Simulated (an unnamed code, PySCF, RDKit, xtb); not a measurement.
# Solving MgH2SeO, step by step

Given the formula MgH2SeO and nothing else, which arrangement of the atoms is the most stable in the gas at 298.15 K, and what are its properties?

Plan: many cheap relaxations first (GFN2-xTB), then density-functional screening, relaxation at B3LYP/6-31G*, vibrations and a final energy. The numbers are computed, not measured.

4 further runs of the same task are left out: 4 set aside as unsound or not needed.

### Step 1. Possible bonding patterns

All bonding patterns within simple valence rules are listed by program: one Lewis structure each, at most two rings and one unusual centre or charged pair. O–O, O–halogen and N–halogen bonds and N–N–N chains are not drawn. That gives 8 candidates.

| label | SMILES | spin |
| --- | --- | --- |
| c091 | O[Se][MgH] | singlet |
| c113 | [OH][Mg][SeH] | singlet |
| c347 | O=[Se+][MgH2-] | singlet |
| c368 | [MgH][O][SeH] | singlet |
| c471 | [O]1[MgH-][SeH+]1 | singlet |
| c720 | [OH+]1[MgH-][Se]1 | singlet |
| c729 | O=[SeH][MgH] | singlet |
| c758 | [MgH2-][O+]=[Se] | singlet |

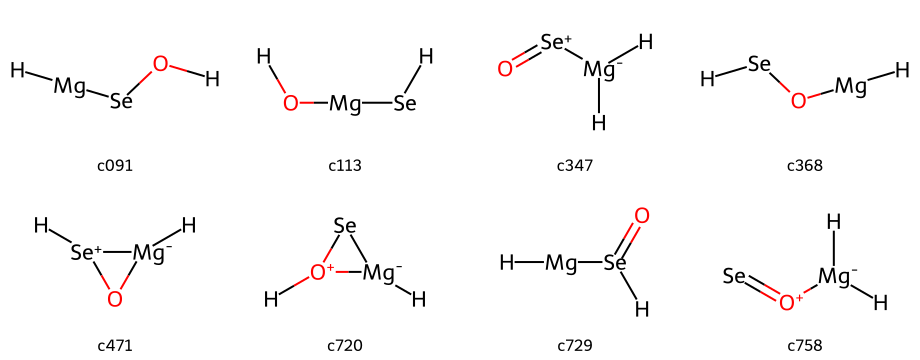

Structural formulas of the candidates.

Candidates are built by distance geometry, with a force field where one applies, in up to four conformers (letters a to d). 6 starts with atoms placed at random are added, to find patterns that the rules miss.

### Step 2. Cheap relaxation of all starts

All 14 starts are relaxed the same way. One of them, c729a (enumerated, embedded by distance geometry and UFF), in full:

Contents of start.xyz:

```xyz
5
c729a
Mg    -0.951045     0.067310     1.706682
O     -2.379839    -2.357565     0.435512
Se    -0.720587    -2.241778     0.586077
H     -0.757209    -2.961476     1.912307
H     -1.105968     1.634124     2.539878
```

Command:

```
$ xtb start.xyz --gfn 2 --opt
```

What it wrote, cut to the lines that bear on the results:

```text
* xtb version 6.7.1
[...]
          :  # basis functions                  26          :
[...]
          :  # electrons                        16          :
[...]
          :  Hamiltonian                  GFN2-xTB          :
[...]
          :  net charge                          0          :
          :  unpaired electrons                  0          :
[...]
   *** convergence criteria satisfied after 17 iterations ***
[...]
   *** GEOMETRY OPTIMIZATION CONVERGED AFTER 21 ITERATIONS ***
[...]
   *** convergence criteria satisfied after 3 iterations ***
[...]
         ::                     SUMMARY                     ::
         :::::::::::::::::::::::::::::::::::::::::::::::::::::
         :: total energy              -8.806721535818 Eh    ::
         :: gradient norm              0.000193530897 Eh/a0 ::
         :: HOMO-LUMO gap              2.255060343411 eV    ::
         ::.................................................::
         :: SCC energy                -8.824682222340 Eh    ::
         :: -> isotropic ES            0.086634008642 Eh    ::
         :: -> anisotropic ES          0.001465010704 Eh    ::
         :: -> anisotropic XC         -0.000795538152 Eh    ::
         :: -> dispersion             -0.002387158049 Eh    ::
         :: repulsion energy           0.017960686522 Eh    ::
         :: add. restraining           0.000000000000 Eh    ::
         :: total charge              -0.000000000000 e     ::
         :::::::::::::::::::::::::::::::::::::::::::::::::::::
[...]
         8        2.0000           -0.3549562              -9.6588 (HOMO)
         9                         -0.2720843              -7.4038 (LUMO)
[...]
     #   Z          covCN         q      C6AA      α(0)
     1  12 Mg       2.340     0.471   105.251    23.919
     2   8 O        1.550    -0.488    22.701     6.428
     3  34 Se       2.559    -0.002   235.787    26.756
     4   1 H        0.920     0.089     1.886     2.148
     5   1 H        0.853    -0.071     4.680     3.389
[...]
     #   Z sym  total        # sym  WBO       # sym  WBO       # sym  WBO
 ---------------------------------------------------------------------------
     1  12 Mg   1.866 --     5 H    0.900     2 O    0.576     3 Se   0.367
     2   8 O    2.133 --     3 Se   1.475     1 Mg   0.576
     3  34 Se   2.825 --     2 O    1.475     4 H    0.936     1 Mg   0.367
     4   1 H    0.992 --     3 Se   0.936
     5   1 H    0.995 --     1 Mg   0.900
 ---------------------------------------------------------------------------
[...]
molecular dipole:
                 x           y           z       tot (Debye)
 q only:        0.967       0.567       0.645
   full:        1.257       0.446       0.671       3.795
molecular quadrupole (traceless):
[...]
          | TOTAL ENERGY               -8.806721535818 Eh   |
          | GRADIENT NORM               0.000193530897 Eh/α |
          | HOMO-LUMO GAP               2.255060343411 eV   |
           -------------------------------------------------
[...]
```

### Step 3. The minima found

14 of the 14 relaxations converged; 9 ended on a minimum already found. 5 distinct structures remain:

| label | start | SMILES after | spin | energy (kcal/mol) | note |
| --- | --- | --- | --- | --- | --- |
| c113a | drawn and random | [OH][Mg][SeH] | singlet | 0.0 |  |
| c299 | random | [OH][Mg][SeH] | singlet | 0.0 |  |
| c720a | drawn and random | [OH]1[MgH][Se]1 ‡ | singlet | 13.7 |  |
| c989 | random | [MgH][O][SeH] | singlet | 26.4 |  |
| c729a | drawn | [O]1[MgH][SeH]1 ‡ | singlet | 26.6 | bonds changed |

‡ marks the bonded skeleton alone, with all bonds drawn single: no Lewis structure was assigned that passes a check against the bond lengths.

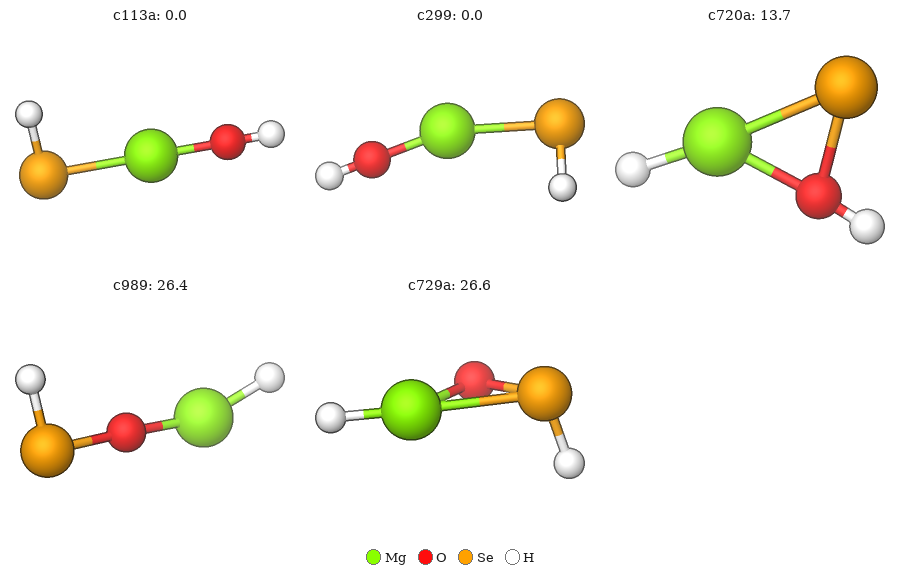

The 5 lowest minima that did not fall apart, with their GFN2-xTB energies in kcal/mol.

### Step 4. Single points on the low minima

A choice of the minima (the low ones first, few conformers of a pattern, up to a cap) and the lowest that fell apart get a single point at r2SCAN-D4/def2-SVP on the tight-binding geometry, and one at HF/STO-3G for comparison. The lowest singlets are also tried as triplets at the same geometry (label ending in t). The first, c113a:

Contents of input.yaml:

```yaml
crystal:
  periodic: [false, false, false]
  atoms:
    - {symbol: Mg, position_ang: [-1.118165, -1.331047, 1.193489]}
    - {symbol: O, position_ang: [-1.739055, -2.880851, 1.348836]}
    - {symbol: Se, position_ang: [-0.210123, 0.826598, 0.979380]}
    - {symbol: H, position_ang: [-2.089135, -3.755855, 1.443064]}
    - {symbol: H, position_ang: [-0.842195, 1.295091, 2.188409]}
basis:
  gaussian: {orbitals: def2-SVP}
scf: {lower_state_search: off}
hamiltonian: {xc: {name: r2SCAN}, dispersion: d4}
```

Command:

```
$ dft run input.yaml --threads 1 --pin off --max-ram 2610MiB --events-out events.jsonl --progress --plain --runs-dir runs
```

What it wrote, cut to the lines that bear on the results:

```text
Warning: RAYON_NUM_THREADS=1 ignored (pool sized by the plan → 1); use --threads N
Functional definition: r2SCAN
  name "r2SCAN"
[...]
784 factors; their error is unknown
[...]
mean field -72862.55309430 eV, -2677.6494382031 hartree, gradient 8.8e-6 eV, S^2 0.000000; 0 other end points of the search recorded, 0 dependent functions left out
reference -72862.55310612 eV, -2677.6494386377 hartree; 28, 28 occupied and 46, 46 virtual orbitals, 784 factors
Total energy: -72862.56915939 eV, -2677.6500285843 hartree
Checks for a lower state left out: stability, starts, cluster_reference, orbital_swaps, neighbouring_geometries, increment
```

Run time: 9.2 s. Hardware: 1 thread of Intel Xeon at 2.50GHz (Skylake/Cascade Lake), shared host.

Relative energies in kcal/mol, each column from its lowest structure that stays in one piece:

| label | SMILES | spin | GFN2-xTB | HF/STO-3G | r2SCAN-D4/def2-SVP |
| --- | --- | --- | --- | --- | --- |
| c113a | [OH][Mg][SeH] | singlet | 0.0 | 0.0 | 0.0 |
| c299 | [OH][Mg][SeH] | singlet | 0.0 | 1.2 | 1.4 |
| c720a | [OH]1[MgH][Se]1 ‡ | singlet | 13.7 | 29.7 | 52.2 |
| c989 | [MgH][O][SeH] | singlet | 26.4 | 61.9 | 66.3 |
| c729a | [O]1[MgH][SeH]1 ‡ | singlet | 26.6 | 53.6 | 67.5 |
| c720at | [OH]1[MgH][Se]1 ‡ | triplet | – | – | 87.5 |
| c113at | [OH][Mg][SeH] | triplet | – | – | 100.8 |

‡ marks the bonded skeleton alone, with all bonds drawn single: no Lewis structure was assigned that passes a check against the bond lengths.

### Step 5. Relaxing the best candidates

3 candidates are relaxed at B3LYP/6-31G* (chosen among the lowest in one piece). The first, c113a:

input.yaml: that of step 4 with these lines changed.

```diff
@@ -9,4 +9,5 @@
 basis:
-  gaussian: {orbitals: def2-SVP}
+  gaussian: {orbitals: 6-31G_st_-spherical.json}
+hamiltonian: {xc: {name: B3LYP}}
 scf: {lower_state_search: off}
-hamiltonian: {xc: {name: r2SCAN}, dispersion: d4}
+relax: {f_tol: 0.003}
```

The basis set 6-31G* is read from a file made from the Basis Set Exchange's data (not shown).

Command:

```
$ dft run input.yaml --threads 1 --pin off --max-ram 2610MiB --events-out events.jsonl --progress --plain --runs-dir runs
```

What it wrote, cut to the lines that bear on the results:

```text
Warning: RAYON_NUM_THREADS=1 ignored (pool sized by the plan → 1); use --threads N
[...]
Functional definition: B3LYP
  name "B3LYP"
[...]
701 factors; integrals over basis functions are off by at most 4.9e-4 eV
[...]
mean field -72868.50059132 eV, -2677.8680046873 hartree, gradient 1.8e-6 eV, S^2 0.000000; 0 other end points of the search recorded, 0 dependent functions left out
[...]
reference -72868.50082647 eV, -2677.8680133288 hartree; 28, 28 occupied and 40, 40 virtual orbitals, 701 factors
relax step   1: F+E_penalty+E_count = -72868.50059132 eV  Δ(F+E_penalty+E_count) = +0.000e0 eV  max|allowed force component| = 1.764e0 eV/Å  Δτ_max = 0.0000 Å  (14 SCF iters, accepted)
[...]
relax step   8: F+E_penalty+E_count = -72868.64034459 eV  Δ(F+E_penalty+E_count) = -1.728e-7 eV  max|allowed force component| = 1.239e-3 eV/Å  Δτ_max = 0.0003 Å  (8 SCF iters, accepted)
[...]
relax step  27: F+E_penalty+E_count = -72868.68004404 eV  Δ(F+E_penalty+E_count) = -6.877e-6 eV  max|allowed force component| = 4.739e-3 eV/Å  Δτ_max = 0.0013 Å  (13 SCF iters, accepted)
[...]
relax step  28: F+E_penalty+E_count = -72868.68004963 eV  Δ(F+E_penalty+E_count) = -5.587e-6 eV  max|allowed force component| = 1.712e-3 eV/Å  Δτ_max = 0.0064 Å  (13 SCF iters, accepted)
Total energy: -72868.68029045 eV, -2677.8746085086 hartree
Atom 0 at    -1.194499    -1.324165     1.135086 Å, force     0.000361     0.001002    -0.000456 eV/Å
Atom 1 at    -2.045291    -2.907405     1.182633 Å, force    -0.000392    -0.001712     0.000491 eV/Å
Atom 2 at    -0.099906     0.840620     1.009024 Å, force     0.000536     0.000449    -0.000248 eV/Å
Atom 3 at    -1.810641    -3.735841     1.611989 Å, force    -0.000251     0.000324    -0.000141 eV/Å
Atom 4 at    -0.848336     1.280727     2.214445 Å, force    -0.000254    -0.000064     0.000354 eV/Å
Dipole moment:     0.009398    -0.279551     0.231873 e Å
Checks for a lower state left out: stability, starts, cluster_reference, orbital_swaps, neighbouring_geometries, increment
```

Wall time 4.2 min (1 thread of Intel Xeon at 2.50GHz (Skylake/Cascade Lake), shared host).

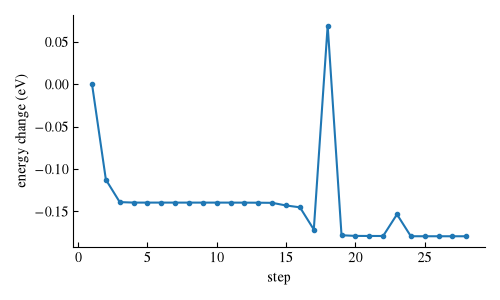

Energy along the run, all evaluated steps.

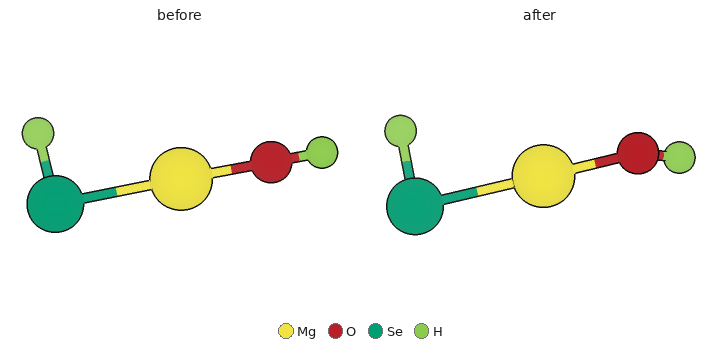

Before and after, at one scale.

After the run. Bond lengths: Mg1–O2 1.798 Å, Mg1–Se3 2.429 Å, O2–H4 0.962 Å, Se3–H5 1.486 Å. Angles: O2–Mg1–Se3 178.0°, Mg1–O2–H4 130.9°, Mg1–Se3–H5 89.7°.

### Step 6. The relaxed candidates

| label | spin | r2SCAN-D4/def2-SVP (kcal/mol) | B3LYP/6-31G*, relaxed (kcal/mol) | time | note |
| --- | --- | --- | --- | --- | --- |
| c299 | singlet | 1.4 | 0.0 | 2.6 min | same minimum as c113a |
| c113a | singlet | 0.0 | 0.0 | 4.2 min |  |
| c720a | singlet | 52.2 | 43.5 | 1.9 min |  |

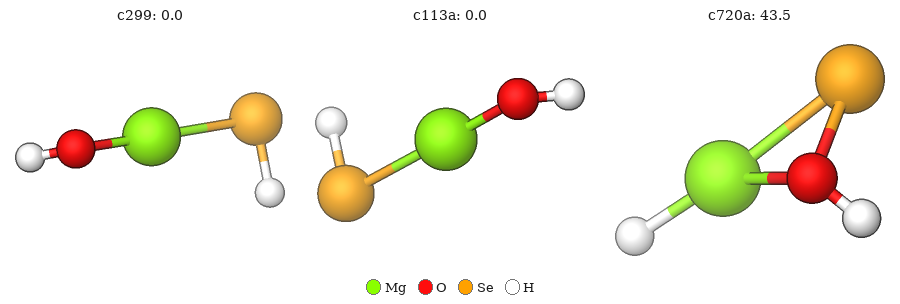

The relaxed structures, with energies at B3LYP/6-31G* in kcal/mol.

### Step 7. Vibrations and thermal terms

The lowest few in one piece go on as finalists. Harmonic vibrations at B3LYP/6-31G* test each finalist and give the zero-point energy and the thermal terms. The first, c113a:

Contents of input.yaml:

```yaml
crystal:
  periodic: [false, false, false]
  atoms:
    - {symbol: Mg, position_ang: [-1.194499, -1.324165, 1.135086]}
    - {symbol: O, position_ang: [-2.045291, -2.907405, 1.182633]}
    - {symbol: Se, position_ang: [-0.099906, 0.840620, 1.009024]}
    - {symbol: H, position_ang: [-1.810641, -3.735841, 1.611989]}
    - {symbol: H, position_ang: [-0.848336, 1.280727, 2.214445]}
basis:
  gaussian: {orbitals: 6-31G_st_-spherical.json}
phonons: {}
hamiltonian: {xc: {name: B3LYP}}
scf: {lower_state_search: off}
```

The basis set 6-31G* is read from a file made from the Basis Set Exchange's data (not shown).

Command:

```
$ dft run input.yaml --threads 1 --pin off --max-ram 2610MiB --events-out events.jsonl --progress --plain --runs-dir runs
```

What it wrote, cut to the lines that bear on the results:

```text
Warning: RAYON_NUM_THREADS=1 ignored (pool sized by the plan → 1); use --threads N
Functional definition: B3LYP
  name "B3LYP"
[...]
700 factors; integrals over basis functions are off by at most 5.7e-4 eV
[...]
mean field -72868.68004736 eV, -2677.8745995750 hartree, gradient 4.9e-6 eV, S^2 0.000000; 0 other end points of the search recorded, 0 dependent functions left out
[...]
reference -72868.68028815 eV, -2677.8746084242 hartree; 28, 28 occupied and 40, 40 virtual orbitals, 700 factors
[...]
700 factors; integrals over basis functions are off by at most 5.7e-4 eV
mean field -72868.68002766 eV, -2677.8745988511 hartree, gradient 2.8e-6 eV, S^2 0.000000; 0 other end points of the search recorded, 0 dependent functions left out
[...]
reference -72868.68026844 eV, -2677.8746076996 hartree; 28, 28 occupied and 40, 40 virtual orbitals, 700 factors
[...]
reference -72868.68024480 eV, -2677.8746068310 hartree; 28, 28 occupied and 40, 40 virtual orbitals, 700 factors
Total energy: -72868.68028815 eV, -2677.8746084242 hartree
Atom 0 at    -1.194499    -1.324165     1.135086 Å, force     0.000364     0.001016    -0.000457 eV/Å
Atom 1 at    -2.045291    -2.907405     1.182633 Å, force    -0.000398    -0.001706     0.000484 eV/Å
Atom 2 at    -0.099906     0.840620     1.009024 Å, force     0.000540     0.000446    -0.000253 eV/Å
Atom 3 at    -1.810641    -3.735841     1.611989 Å, force    -0.000249     0.000304    -0.000134 eV/Å
Atom 4 at    -0.848336     1.280727     2.214445 Å, force    -0.000256    -0.000060     0.000359 eV/Å
Dipole moment:     0.009398    -0.279550     0.231872 e Å
Vibrations: 109.26 116.48 118.96 281.87 399.31 497.21 784.13 2373.79 3873.34 cm⁻¹, zero-point energy 0.530302 eV
Checks for a lower state left out: stability, starts, cluster_reference, orbital_swaps, neighbouring_geometries, increment
```

Wall time 3.5 min (1 thread of Intel Xeon at 2.50GHz (Skylake/Cascade Lake), shared host).

### Step 8. Zero-point energy and free-energy terms

At 298.15 K and 1 atm, ideal gas, rigid rotor and harmonic oscillator:

| label | SMILES | spin | point group | lowest mode (cm⁻¹) | zero-point (kcal/mol) | G − E (kcal/mol) |
| --- | --- | --- | --- | --- | --- | --- |
| c113a | [OH][Mg][SeH] | singlet | – | 109 | 12.2 | -6.8 |
| c720a | [OH]1[MgH][Se]1 ‡ | singlet | C1 | 260 | 12.5 | -5.7 |

Chiral structures get −RT ln 2 for their mirror image.

‡ marks the bonded skeleton alone, with all bonds drawn single: no Lewis structure was assigned that passes a check against the bond lengths.

### Step 9. Energies at the top level

Single points at CCSD(T)/def2-TZVPP on the refined geometries decide the order.

c113a, CCSD(T)/def2-TZVPP:

input.yaml: that of step 7 with these lines changed.

```diff
@@ -9,5 +9,6 @@
 basis:
-  gaussian: {orbitals: 6-31G_st_-spherical.json}
-phonons: {}
-hamiltonian: {xc: {name: B3LYP}}
-scf: {lower_state_search: off}
+  gaussian:
+    orbitals: def2-TZVPP
+correlation:
+  method: ccsd_t
+  frozen_orbitals: {Se: 9, Mg: 1, H: 0, O: 1}
```

Command:

```
$ dft run input.yaml --threads 1 --pin off --max-ram 2610MiB --events-out events.jsonl --progress --plain --runs-dir runs
```

What it wrote, cut to the lines that bear on the results:

```text
Warning: RAYON_NUM_THREADS=1 ignored (pool sized by the plan → 1); use --threads N
Functional definition: HF
  name "HF"
[...]
957 factors; integrals over basis functions are off by at most 8.8e-4 eV
[...]
mean field -72806.99635873 eV, -2675.6077658287 hartree, gradient 1.6e-6 eV, S^2 0.000000; 0 other end points of the search recorded, 0 dependent functions left out
11 core orbitals not correlated: weight in the atoms' cores, before any rotation towards them, 1.000 or more for the frozen orbitals, at most 0.000 for the correlated occupied ones
reference -72806.99635873 eV, -2675.6077658287 hartree; 17, 17 occupied and 111, 111 virtual orbitals, 957 factors
second order -19.56415162 eV of doubles, -0.00000000 eV of singles
cycle   1  -19.51507971 eV  change    4.9e-2 eV  update   8.6e-2
[...]
cycle   9  -19.96019747 eV  change   -3.3e-5 eV  update   3.4e-5
perturbative correction -0.58120947 eV, -0.0213590540 hartree
Total energy: -72827.53776567 eV, -2676.3626486103 hartree
```

Wall time 92 s (1 thread of Intel Xeon at 2.50GHz (Skylake/Cascade Lake), shared host); peak memory 0.9 GiB.

### Step 10. c720a at CCSD(T)/def2-TZVPP

Contents of input.yaml:

```yaml
crystal:
  periodic: [false, false, false]
  atoms:
    - {symbol: Mg, position_ang: [-0.433367, -0.552359, 1.425531]}
    - {symbol: O, position_ang: [-2.185748, -1.539501, 1.146436]}
    - {symbol: Se, position_ang: [-2.161185, -1.159291, 3.101006]}
    - {symbol: H, position_ang: [-2.246423, -2.504844, 1.061397]}
    - {symbol: H, position_ang: [0.946401, -0.047643, 0.566806]}
basis:
  gaussian:
    orbitals: def2-TZVPP
correlation:
  method: ccsd_t
  frozen_orbitals: {Se: 9, Mg: 1, H: 0, O: 1}
```

Command:

```
$ dft run input.yaml --threads 1 --pin off --max-ram 2610MiB --events-out events.jsonl --progress --plain --runs-dir runs
```

What it wrote, cut to the lines that bear on the results:

```text
Warning: RAYON_NUM_THREADS=1 ignored (pool sized by the plan → 1); use --threads N
Functional definition: HF
  name "HF"
[...]
955 factors; integrals over basis functions are off by at most 1.2e-3 eV
[...]
mean field -72804.73993929 eV, -2675.5248439439 hartree, gradient 7.0e-6 eV, S^2 0.000000; 0 other end points of the search recorded, 0 dependent functions left out
11 core orbitals not correlated: weight in the atoms' cores, before any rotation towards them, 1.000 or more for the frozen orbitals, at most 0.000 for the correlated occupied ones
reference -72804.73993929 eV, -2675.5248439439 hartree; 17, 17 occupied and 111, 111 virtual orbitals, 955 factors
second order -19.47736599 eV of doubles, -0.00000000 eV of singles
cycle   1  -19.44667495 eV  change    3.1e-2 eV  update   9.9e-2
[...]
cycle  12  -20.00700887 eV  change   -2.7e-6 eV  update   1.1e-5
perturbative correction -0.62238270 eV, -0.0228721425 hartree
Total energy: -72825.36933087 eV, -2676.2829601012 hartree
```

It took 1.8 min on 1 thread of Intel Xeon at 2.50GHz (Skylake/Cascade Lake), shared host; peak memory 0.91 GiB.

### Step 11. The ranking

Energies in kcal/mol from c113a; G adds the thermal terms to the CCSD(T)/def2-TZVPP energy. The columns left of the relaxed level are at the tight-binding geometries.

| label | SMILES | spin | GFN2-xTB | HF/STO-3G | r2SCAN-D4/def2-SVP | B3LYP/6-31G* | HF/def2-TZVPP | MP2/def2-TZVPP | CCSD(T)/def2-TZVPP | G | share at equilibrium | T1 |
| --- | --- | --- | --- | --- | --- | --- | --- | --- | --- | --- | --- | --- |
| c113a | [OH][Mg][SeH] | singlet | 0.0 | 0.0 | 0.0 | 0.0 | 0.0 | 0.0 | 0.0 | 0.0 | 100.0 % | 0.010 |
| c720a | [OH]1[MgH][Se]1 ‡ | singlet | 13.7 | 29.7 | 52.2 | 43.5 | 52.0 | 54.0 | 50.0 | 51.1 | < 0.1 % | 0.011 |

‡ marks the bonded skeleton alone, with all bonds drawn single: no Lewis structure was assigned that passes a check against the bond lengths.

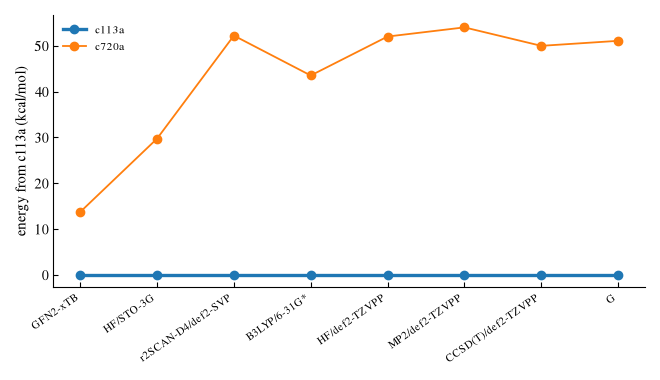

The finalists at each level, measured from c113a.

Lowest found: c113a, `[OH][Mg][SeH]`, a singlet. Bond lengths: Mg1–O2 1.798 Å, Mg1–Se3 2.429 Å, O2–H4 0.962 Å, Se3–H5 1.486 Å. Angles: O2–Mg1–Se3 178.0°, Mg1–O2–H4 130.9°, Mg1–Se3–H5 89.7°.

```xyz
5

Mg   -1.1945   -1.3242    1.1351
O    -2.0453   -2.9074    1.1826
Se   -0.0999    0.8406    1.0090
H    -1.8106   -3.7358    1.6120
H    -0.8483    1.2807    2.2144
```

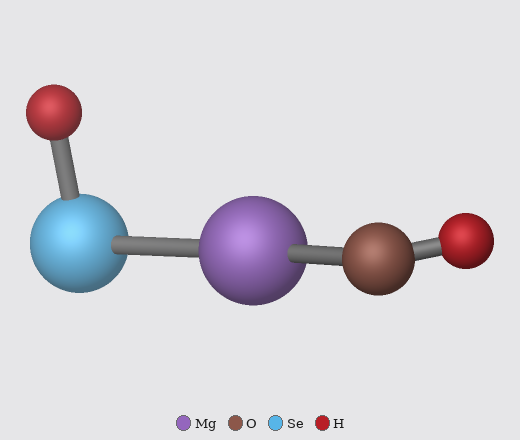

The lowest structure found, seen from a chosen angle (magnesium purple, oxygen brown, selenium blue, hydrogen red).

[end of part 1 of 2]
